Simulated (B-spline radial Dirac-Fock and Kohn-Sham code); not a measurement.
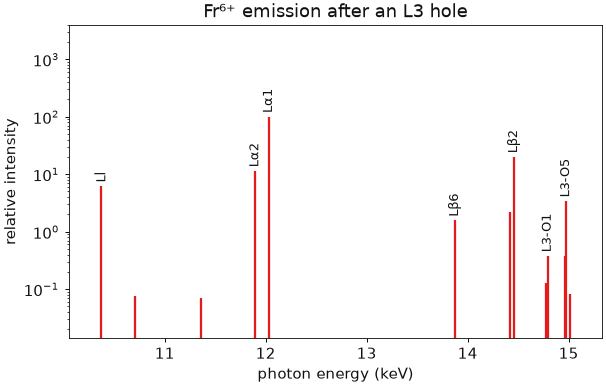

**Figure.** X-ray emission lines that fill an L3 (2p3/2) hole, as sticks, on a logarithmic intensity axis. Multiplet splitting by the open shell is left out. System: francium in charge state +6 (Fr⁶⁺) in the configuration [Xe] 4f14 5d10 6s2 6p1. Method: independent-particle rates on relativistic LDA orbitals of the hole state (multipoles to L = 3), energies from Dirac–Fock ΔSCF (computed with a B-spline radial atomic code).

Summarise the result.

The strongest line is L3-M5 (Lα1) at 12.029 keV with 68.6 % of the photons, then L3-N5 (Lβ2) at 14.454 keV (14 %), L3-M4 (Lα2) at 11.894 keV (7.8 %), L3-M1 (Ll) at 10.371 keV (4.2 %), L3-O5 at 14.972 keV (2.3 %). The hole has a width of 7.04 eV and a fluorescence yield of 0.390.
